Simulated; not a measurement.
**GaSe (GaSe-type monolayer): converging the G0W0 gap**

Aim: see how the G0W0 gap of GaSe (GaSe-type monolayer) on PBE moves with empty bands and screening cutoff, and what each rung costs.

Program: an electronic-structure code. Level of theory: G0W0 on PBE, plane waves, PAW. Results are calculated unless marked as measured.

**1. Starting point**

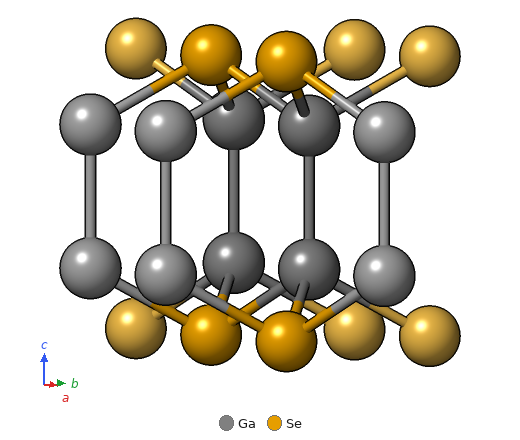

Start, viewed from the side, with the c axis up; gallium grey, selenium orange. 2×1×1 cells are drawn. Some periodic images of atoms are drawn too.

The cell holds 4 atoms: 2 Ga and 2 Se. Its edges and angles: a = 3.817 Å, b = 3.817 Å, c = 32.800 Å, α = 90.0°, β = 90.0°, γ = 120.0°. Vacuum lies along c.

The structure was relaxed with PBE. The runs that relaxed it are not among those shown. The default PAW set here is soft_2. Its files were made with PBE. The Coulomb interaction is cut off across the vacuum.

**2. 178 empty bands, screening to 33 eV**

Now the one-shot GW correction: screening in the RPA, then the self-energy of the levels asked for.

Contents of input.yaml:

```yaml
crystal:
  lattice:
    - [3.8168490762, 0.0, 0.0]
    - [-1.9084245381, 3.3054882624, 0.0]
    - [0.0, 0.0, 32.8]
  atoms:
    - { symbol: Ga, position: [0.3333333333, 0.6666666667, 0.5376278316] }
    - { symbol: Ga, position: [0.3333333333, 0.6666666667, 0.4623721684] }
    - { symbol: Se, position: [0.6666666667, 0.3333333333, 0.5733198863] }
    - { symbol: Se, position: [0.6666666667, 0.3333333333, 0.4266801137] }
  periodic: [true, true, false]
kpoints:
  mp_grid: { grid: [6, 6, 1] }
hamiltonian:
  xc: pbe
scf:
  occupations: { method: fixed }
gw:
  n_empty_bands: 178
  ecut_chi: 33.0
  qp_bands: [v2, c2]
  qp_kpoints: band_edges
  screening: { model: contour_deformation }
```

On the command line:

```console
$ dft run input.yaml --threads 3 --pin off --max-ram 92160MiB --backend cuda --events-out ev --progress --plain --runs-dir out --devices 1 --max-vram 13GiB
```

Numbers of over 12 decimals in the logs are rounded to 6 here.

The program printed:

```text
GPUs: using 1 of 1 available (devices: 1).
Engine: dft, x86_64-unknown-linux-gnu
Pseudopotentials: kind: paw
Pseudopotential: Ga, paw, valence charge 13, recommended cutoff 420 eV (normal), Ga.paw
Pseudopotential: Se, paw, valence charge 16, recommended cutoff 420 eV (normal), Se.paw
Functional definition: PBE
  parameter kappa = 0.804
  parameter beta = 0.066725
  exchange = pbe_x(kappa = kappa, mu = beta*pi^2/3)
  correlation = pbe_c(beta = beta)
device memory: the entry about to start is reckoned to put 3.9 GiB on a device that reports 35.6 GiB free (of which the cap on the GPU budget leaves the run 13.0 GiB)
GPU FFT provider: cuFFT
GPU libraries: cuBLAS 13.8.2, cuFFT 12.4.0, cuSOLVER 12.3.4
Crystal: 4 atoms, lattice volume = 413.823 Å³
Basis set: ecut = 420 eV, 8089 PW (Γ)
Bands: 35, of which v1, the nominal top of the filled ones, is band 29 counted from 1 (28 counted from 0)
Symmetry: 12 space group operations
Space group: P-6m2 (ITA 187), of the structure as read, at distance tolerance 7.5e-5 Å
k-points: 7 of 36 (time reversal used)
Non-local potential: Ga, projectors of the file, l = 0: 2, l = 1: 2, l = 2: 3, l = 3: 1
Non-local potential: Se, projectors of the file, l = 0: 2, l = 1: 2, l = 2: 3, l = 3: 1
PAW form: soft (Blöchl's): semilocal exchange-correlation on the pseudo side does not see the compensation charge
PAW one-centre angular grid: Ga, 590 points (default); XC on 64 Gauss nodes
PAW one-centre angular grid: Se, 590 points (default); XC on 64 Gauss nodes
Initial density: superposition of atomic densities (neutral atoms: chi_scale 0, normalization atom), corrected by the library's trained network
Initial wavefunctions: pseudopotential atomic-orbital guess
GPU buffer pool allocated for 164025 grid points (all kernels)
GPU transforms: local potential and band sums: pruned to the plane-wave sphere, on 25×25×225
Functional: x = pbe(κ = 0.804, μ = 0.219515), c = pbe(β = 0.066725)
SCF iter   1: F=—  HF=-18506.560847 eV  |F-HF|=—  |Δ(HF+E_count)|=         —  Δρ=8.69e-4  dr2=2.71e-3  ethr=1.77e-3  ⟨swp⟩=6.4  Hψ=950  notcnv=0  defer=28
preconditioner: auto → Resta (q_TF=auto, 1.966 Å⁻¹)  ε∞=1.6  [insulator: Δε(μ)=1.816 eV  Ē_g=14.395 eV  n_scr=50 (ndim 8)  ℏωp=11.3 eV  f_vac=0.744  ε∞_Penn≈1.6  vacuum switching on, ρ_ref=1.5e-2 e/Å³]
SCF iter   2: F=—  HF=-18506.559088 eV  |F-HF|=—  |Δ(HF+E_count)|=   1.76e-3  Δρ=4.00e-4  dr2=5.31e-4  ethr=4.66e-6  ⟨swp⟩=4.0  Hψ=655  notcnv=0  defer=28
SCF iter   3: F=—  HF=-18506.559399 eV  |F-HF|=—  |Δ(HF+E_count)|=   3.11e-4  Δρ=1.75e-4  dr2=2.43e-4  ethr=9.16e-7  ⟨swp⟩=2.4  Hψ=403  notcnv=0  defer=28
SCF iter   4: F=—  HF=-18506.559340 eV  |F-HF|=—  |Δ(HF+E_count)|=   5.90e-5  Δρ=4.94e-5  dr2=1.64e-5  ethr=4.20e-7  ⟨swp⟩=2.9  Hψ=445  notcnv=0  defer=28
SCF iter   5: F=—  HF=-18506.559346 eV  |F-HF|=—  |Δ(HF+E_count)|=   6.16e-6  Δρ=2.02e-5  dr2=2.56e-6  ethr=2.82e-8  ⟨swp⟩=2.6  Hψ=398  notcnv=0  defer=27
SCF iter   6: F=—  HF=-18506.559349 eV  |F-HF|=—  |Δ(HF+E_count)|=   2.27e-6  Δρ=8.10e-6  dr2=2.23e-7  ethr=4.42e-9  ⟨swp⟩=2.9  Hψ=377  notcnv=0  defer=27
SCF iter   7: F=-18506.559349 eV  HF=-18506.559349 eV  |F-HF|=3.37e-8  |Δ(HF+E_count)|=   7.79e-7  Δρ=1.66e-6  dr2=1.20e-8  ethr=1.72e-10  ⟨swp⟩=16.7  Hψ=1181  notcnv=0
SCF 1 converged in 7 iterations: F = -18506.559349 eV  dr2 = 1.20e-8
  greatest PAW one-centre occupation: 1.000 electrons in one spin orbital (limit 2), on the Se atom at site 3 (counted from 0), in its partial waves of l = 2
device memory: the entry about to start is reckoned to put 5.2 GiB (of the 5.3 GiB reckoned in all, the device holds 0.1 GiB already) on a device that reports 33.9 GiB free (of which the cap on the GPU budget leaves the run 13.0 GiB)
NSCF: frozen V_eff on 7 k-points
the band table was solved once the SCF had ended and its energy, with any forces and stress, was formed, with the checks that follow a solve (1374 applications of the Hamiltonian). They found nothing against the state; the energy, forces and stress were not computed again (output.eigenvalues in the input reference)
device memory: the entry about to start is reckoned to put 5.1 GiB on a device that reports 46.8 GiB free (of which the cap on the GPU budget leaves the run 13.0 GiB)
NSCF: frozen V_eff on 7 k-points
G₀W₀ screening: q 1/7
[... further progress lines ...]
SCF converged after 7 iterations
Free energy (F): -18506.559349 eV
Harris-Foulkes:  -18506.559349 eV  (|F-HF|=3.37e-8)
Internal energy: -18506.559349 eV  (E = F + TS)
E sigma→0 (E₀):  -18506.559349 eV
Fermi energy:    -5.813073 eV
--- Per-component energies (eV) ---
  E_band       = -1647.226182
  E_kinetic    = 466.182835
  E_local      = -151068.630992  (includes V_loc(G=0)·N_el)
  E_nonlocal   = -342.098132
  E_hartree    = 74996.223383
  E_xc         = -345.378489
  E_vxc        = -310.556632  (∫ρ·V_xc dr)
  E_paw        = -7800.229411  (= ΣΔE_a)
  E_vpaw       = -384.560167  (= ΣTr[D̂ρ^β])
  E_aug_tail   = -0.001385  (compensation charges beyond the density's cutoff)
  E_ewald      = 65587.372842
  E_smearing   = -0.000000  (= −TS)
  E_closure    = -0.000000  (closes the sum)
  Σ components = -18506.559349   (vs F -18506.559349, Δ=0.00e0)
--- Band table (eV; the first three rows and the last of 7) ---
  k-point 0: bands = [... 25 lower, -6.4416, -6.3184, -6.3184, -5.8980, -4.0005, -2.9954, -1.1452 (-1.1452°), -1.1452 (-1.1452°), ... 2 higher]
  k-point 1: bands = [... 25 lower, -7.5876, -6.8336, -6.6653, -5.8131, -2.9311, -2.5355, -1.2462 (-1.2462°), -0.7472 (-0.7472°), ... 2 higher]
  k-point 2: bands = [... 25 lower, -7.7431, -7.4498, -7.2265, -6.3518, -3.3523, -3.2091, -0.9986, -0.9056, ... 2 higher]
  k-point 6: bands = [... 25 lower, -9.1644, -7.8637, -7.3174, -7.1785, -3.1696, -2.5654, -1.1528, -0.2663, ... 2 higher]
  ° read free of the cell's end (the report's vacuum.weakly_bound_levels)
--- G₀W₀: contour deformation, 6 samples at zero and on the imaginary axis and 2 off it, 36 q-points, 178 empty bands' worth ---
  eigenvalues of the whole cell's RPA ε∞ on this k-mesh (on a slab, of 1 + 4πα/V) = 1.2002, 2.8744, 2.8744; static W/v taken at q = 0 is 0.531426
  bands read: the sum over 207 bands ends inside a degenerate multiplet in 1 slot, whose members it reads at an even weight; the widest, k=0: bands 207 to 208 (counted from 1) at 1/2 each
  gw.qp_kpoints: band_edges: 7 of 7 stored k-points solved, in 1 pass; an edge of the gap read off the rows below is read off those points alone
    ik  band        ε_KS         Σx   Σc(E_QP)       V_xc       Z   E_QP_lin       E_QP  E_QP is
     0    28     -6.3184   -18.1653     2.0237   -15.8781  0.7547    -6.5834    -6.5819  root
     0    29     -5.8980   -15.6180     1.6481   -13.5775  0.7584    -6.2938    -6.2905  root
     0    30     -4.0005   -10.1875    -2.7323   -13.9195  0.7821    -2.9804    -3.0009  root
     0    31     -2.9954    -8.7859    -3.2240   -12.9895  0.7797    -1.9955    -2.0158  root
     1    28     -6.6653   -17.9171     2.1040   -15.5066  0.7509    -6.9739    -6.9717  root
     1    29     -5.8131   -15.9839     1.6999   -13.9261  0.7589    -6.1736    -6.1709  root
     1    30     -2.9311   -10.7068    -2.9403   -14.7831  0.7698    -1.7621    -1.7951  root
     1    31     -2.5355    -7.5959    -3.3291   -11.7651  0.7739    -1.6782    -1.6954  root
     2    28     -7.2265   -17.6579     2.2755   -15.0163  0.7436    -7.5961    -7.5926  root
     2    29     -6.3518   -16.0096     1.8032   -13.8389  0.7531    -6.7223    -6.7192  root
     2    30     -3.3523    -7.4461    -3.0531   -11.1428  0.7794    -2.7001    -2.7088  root
     2    31     -3.2091    -9.8633    -2.9812   -13.9073  0.7717    -2.1192    -2.1464  root
     3    28     -7.4640   -17.5749     2.3524   -14.8357  0.7404    -7.8548    -7.8508  root
     3    29     -7.0650   -15.4767     1.9496   -13.0716  0.7449    -7.5259    -7.5203  root
     3    30     -3.6379    -9.7240    -2.8513   -13.5892  0.7754    -2.6013    -2.6240  root
     3    31     -3.4705    -7.8548    -3.0054   -11.4736  0.7781    -2.8493    -2.8571  root
     4    28     -7.5359   -17.2233     2.2823   -14.5401  0.7389    -7.9413    -7.9369  root
     4    29     -6.0379   -16.2479     1.7820   -14.1232  0.7562    -6.3832    -6.3807  root
     4    30     -2.4229   -11.0907    -3.1391   -15.4804  0.7591    -1.1256    -1.1723  root
     4    31     -2.3861    -7.8359    -3.1894   -11.7462  0.7695    -1.6520    -1.6651  root
     5    28     -7.3674   -16.9947     2.5484   -14.0035  0.7250    -7.8173    -7.8102  root
     5    29     -6.8176   -15.8349     1.9249   -13.5026  0.7485    -7.2292    -7.2250  root
     5    30     -2.8381    -7.8541    -3.0609   -11.5201  0.7718    -2.2248    -2.2331  root
     5    31     -2.8008   -10.2708    -3.0207   -14.4359  0.7667    -1.6218    -1.6563  root
     6    28     -7.3174   -15.4456     1.9613   -13.0605  0.7482    -7.7458    -7.7413  root
     6    29     -7.1785   -17.1302     2.5216   -14.1819  0.7286    -7.6112    -7.6051  root
     6    30     -3.1696    -6.9376    -3.0448   -10.4864  0.7765    -2.6603    -2.6656  root
     6    31     -2.5654   -10.1365    -3.1403   -14.4434  0.7650    -1.3612    -1.3988  root
```

The job ended after 21 s (1 × NVIDIA H100 80GB HBM3 (shared by 6 runs) with 3 threads of AMD EPYC 7R13 (Zen 3), shared host; peak memory 1.4 GiB).

This step gave:

| Quantity | Value |
| --- | --- |
| bands summed | 207 |
| plane waves in the screening matrix | 169 |
| q-points in the mesh | 36 |
| G0W0 gap on the mesh | 3.170 eV |
| k of the valence top | 0, 0.1667, 0 |
| k of the conduction bottom | 0, 0, 0 |
| starting gap on the mesh | 1.813 eV |
| Z at the valence top | 0.7589 |
| Z at the conduction bottom | 0.7821 |
| least direct G0W0 gap on the computed points | 3.290 eV |

The gap on the mesh goes from 1.81 eV to 3.17 eV, a correction of +1.36 eV. Between the two edge states, bare exchange in place of the xc potential would open the gap by 5.79 eV, and correlation takes back 4.43 eV.

**3. 503 empty bands, screening to 66 eV**

Bands and screening cutoff are moved together, since each hides the error of the other.

Edit input.yaml of step 2 so:

```diff
@@ -18,4 +18,4 @@
 gw:
-  n_empty_bands: 178
-  ecut_chi: 33.0
+  n_empty_bands: 503
+  ecut_chi: 66.0
   qp_bands: [v2, c2]
```

The program printed:

```text
GPUs: using 1 of 1 available (devices: 1).
[...]
GPU FFT provider: cuFFT
GPU libraries: cuBLAS 13.8.2, cuFFT 12.4.0, cuSOLVER 12.3.4
Crystal: 4 atoms, lattice volume = 413.823 Å³
Basis set: ecut = 420 eV, 8089 PW (Γ)
Bands: 35, of which v1, the nominal top of the filled ones, is band 29 counted from 1 (28 counted from 0)
Symmetry: 12 space group operations
[...]
k-points: 7 of 36 (time reversal used)
[...]
GPU buffer pool allocated for 164025 grid points (all kernels)
[...]
SCF iter   1: F=—  HF=-18506.560847 eV  |F-HF|=—  |Δ(HF+E_count)|=         —  Δρ=8.69e-4  dr2=2.71e-3  ethr=1.77e-3  ⟨swp⟩=6.4  Hψ=950  notcnv=0  defer=28
[...]
SCF iter   7: F=-18506.559349 eV  HF=-18506.559349 eV  |F-HF|=3.37e-8  |Δ(HF+E_count)|=   7.79e-7  Δρ=1.66e-6  dr2=1.20e-8  ethr=1.72e-10  ⟨swp⟩=16.7  Hψ=1181  notcnv=0
SCF 1 converged in 7 iterations: F = -18506.559349 eV  dr2 = 1.20e-8
[...]
NSCF: frozen V_eff on 7 k-points
[...]
G₀W₀ screening: q 1/7
[... further progress lines ...]
SCF converged after 7 iterations
Free energy (F): -18506.559349 eV
[...]
Internal energy: -18506.559349 eV  (E = F + TS)
E sigma→0 (E₀):  -18506.559349 eV
Fermi energy:    -5.813073 eV
[...]
--- Band table (eV; the first three rows and the last of 7) ---
  k-point 0: bands = [... 25 lower, -6.4416, -6.3184, -6.3184, -5.8980, -4.0005, -2.9954, -1.1452 (-1.1452°), -1.1452 (-1.1452°), ... 2 higher]
  k-point 1: bands = [... 25 lower, -7.5876, -6.8336, -6.6653, -5.8131, -2.9311, -2.5355, -1.2462 (-1.2462°), -0.7472 (-0.7472°), ... 2 higher]
  k-point 2: bands = [... 25 lower, -7.7431, -7.4498, -7.2265, -6.3518, -3.3523, -3.2091, -0.9986, -0.9056, ... 2 higher]
  k-point 6: bands = [... 25 lower, -9.1644, -7.8637, -7.3174, -7.1785, -3.1696, -2.5654, -1.1528, -0.2663, ... 2 higher]
  ° read free of the cell's end (the report's vacuum.weakly_bound_levels)
[...]
0    28     -6.3184   -18.1653     1.6853   -15.8781  0.7491    -6.9284    -6.9203  root
     0    29     -5.8980   -15.6180     1.3578   -13.5775  0.7532    -6.5912    -6.5807  root
     0    30     -4.0005   -10.1875    -3.0050   -13.9195  0.7772    -3.2640    -3.2736  root
     0    31     -2.9954    -8.7859    -3.5108   -12.9895  0.7765    -2.2912    -2.3025  root
     1    28     -6.6653   -17.9171     1.7770   -15.5066  0.7457    -7.3083    -7.2986  root
     1    29     -5.8131   -15.9839     1.3794   -13.9261  0.7537    -6.5016    -6.4915  root
     1    30     -2.9311   -10.7068    -3.2642   -14.7831  0.7648    -2.1043    -2.1191  root
     1    31     -2.5355    -7.5959    -3.5851   -11.7651  0.7718    -1.9441    -1.9514  root
[...]
6    28     -7.3174   -15.4456     1.6429   -13.0605  0.7452    -8.0744    -8.0596  root
     6    29     -7.1785   -17.1302     2.2346   -14.1819  0.7237    -7.9096    -7.8922  root
     6    30     -3.1696    -6.9376    -3.2037   -10.4864  0.7760    -2.8221    -2.8245  root
     6    31     -2.5654   -10.1365    -3.4772   -14.4434  0.7614    -1.7192    -1.7357  root
```

Run time: 42 s. Hardware: 1 × NVIDIA H100 80GB HBM3 (shared by 6 runs) with 3 threads; peak memory 2.1 GiB; 63 s of CPU time.

Numbers from this step:

```yaml
bands_summed: 532
plane_waves_in_the_screening_matrix: 541
q_points_in_the_mesh: 36
g0w0_gap_on_the_mesh: 3.218 eV
k_of_the_valence_top: 0, 0.1667, 0
k_of_the_conduction_bottom: 0, 0, 0
starting_gap_on_the_mesh: 1.813 eV
z_at_the_valence_top: 0.7537
z_at_the_conduction_bottom: 0.7772
least_direct_g0w0_gap_on_the_computed_points: 3.307 eV
```

Against the run with 6×6×1 mesh, 178 empty bands, screening to 33 eV, the gap moves by +0.05 eV.

**4. 1084 empty bands, screening to 110 eV**

Edit input.yaml of step 3 so:

```diff
@@ -17,5 +17,6 @@
   occupations: { method: fixed }
+  convergence: { dr2_threshold: 1.0e-10 }
 gw:
-  n_empty_bands: 503
-  ecut_chi: 66.0
+  n_empty_bands: 1084
+  ecut_chi: 110.0
   qp_bands: [v2, c2]
```

The program printed:

```text
GPUs: using 1 of 1 available (devices: 1).
[...]
GPU FFT provider: cuFFT
GPU libraries: cuBLAS 13.8.2, cuFFT 12.4.0, cuSOLVER 12.3.4
Crystal: 4 atoms, lattice volume = 413.823 Å³
Basis set: ecut = 420 eV, 8089 PW (Γ)
Bands: 35, of which v1, the nominal top of the filled ones, is band 29 counted from 1 (28 counted from 0)
Symmetry: 12 space group operations
[...]
k-points: 7 of 36 (time reversal used)
[...]
1    31     -2.5355    -7.5958    -3.7329   -11.7651  0.7717    -2.0956    -2.0992  root
[...]
6    28     -7.3174   -15.4456     1.4624   -13.0605  0.7449    -8.2643    -8.2401  root
     6    29     -7.1784   -17.1302     2.0380   -14.1819  0.7219    -8.1190    -8.0888  root
     6    30     -3.1696    -6.9376    -3.2992   -10.4864  0.7757    -2.9188    -2.9200  root
     6    31     -2.5654   -10.1365    -3.7040   -14.4434  0.7605    -1.9544    -1.9625  root
[key lines of the parts left out:]
SCF converged after 9 iterations
Free energy (F): -18506.559349 eV
Fermi energy:    -5.813061 eV
```

It took 56 s on 1 × NVIDIA H100 80GB HBM3 (shared by 6 runs) with 3 threads; peak memory 3.8 GiB; 75 s of CPU time.

Numbers from this step:

```yaml
bands_summed: 1113
plane_waves_in_the_screening_matrix: 1107
g0w0_gap_on_the_mesh: 3.203 eV
k_of_the_valence_top: 0, 0.1667, 0
k_of_the_conduction_bottom: 0, 0, 0
starting_gap_on_the_mesh: 1.813 eV
least_direct_g0w0_gap_on_the_computed_points: 3.280 eV
```

Against the run with 6×6×1 mesh, 503 empty bands, screening to 66 eV, the gap moves by −0.015 eV.

**5. 1991 empty bands, screening to 165 eV**

Edit input.yaml of step 4 so:

```diff
@@ -17,6 +17,5 @@
   occupations: { method: fixed }
-  convergence: { dr2_threshold: 1.0e-10 }
 gw:
-  n_empty_bands: 1084
-  ecut_chi: 110.0
+  n_empty_bands: 1991
+  ecut_chi: 165.0
   qp_bands: [v2, c2]
```

The program printed:

```text
GPUs: using 1 of 1 available (devices: 1).
[...]
GPU FFT provider: cuFFT
GPU libraries: cuBLAS 13.8.2, cuFFT 12.4.0, cuSOLVER 12.3.4
Crystal: 4 atoms, lattice volume = 413.823 Å³
Basis set: ecut = 420 eV, 8089 PW (Γ)
Bands: 35, of which v1, the nominal top of the filled ones, is band 29 counted from 1 (28 counted from 0)
Symmetry: 12 space group operations
[...]
k-points: 7 of 36 (time reversal used)
[...]
1    31     -2.5355    -7.5959    -3.8181   -11.7651  0.7716    -2.1818    -2.1844  root
[...]
6    28     -7.3174   -15.4456     1.3647   -13.0605  0.7448    -8.3681    -8.3379  root
     6    29     -7.1785   -17.1302     1.9265   -14.1819  0.7215    -8.2391    -8.2003  root
     6    30     -3.1696    -6.9376    -3.3547   -10.4864  0.7756    -2.9748    -2.9755  root
     6    31     -2.5654   -10.1365    -3.8357   -14.4434  0.7602    -2.0893    -2.0941  root
[key lines of the parts left out:]
SCF converged after 7 iterations
Free energy (F): -18506.559349 eV
Fermi energy:    -5.813073 eV
```

The job ended after 3.2 min (1 × NVIDIA H100 80GB HBM3 (shared by 6 runs) with 3 threads; peak memory 7.8 GiB; 4.5 min of CPU time).

Numbers from this step:

- bands summed: 2020
- plane waves in the screening matrix: 1905
- G0W0 gap on the mesh: 3.177 eV
- k of the valence top: 0, 0.1667, 0
- k of the conduction bottom: 0, 0, 0
- starting gap on the mesh: 1.813 eV
- least direct G0W0 gap on the computed points: 3.249 eV

Against the run with 6×6×1 mesh, 1084 empty bands, screening to 110 eV, the gap moves by −0.03 eV.

(Part 1 of 2 ends here.)

[Paths, hosts, dates, memory and timing lines, banners, echoed tables and standing remarks are left out of the program output.]

[Logs are printed without paths, hosts, clocks, repeated set-up lines and the standing remarks that a program may print on its own settings, such as how far it seeks lower states.]

[Runs of the session that timed out or met a known fault of the program may be left out.]

[Cells called generated may have been cut or substituted from an entry of the Crystallography Open Database or the Materials Project.]

[Hosts, paths, dates, database ids (printed as entryN), source tags and the programs' standing remarks are cut or masked in the printed files.]
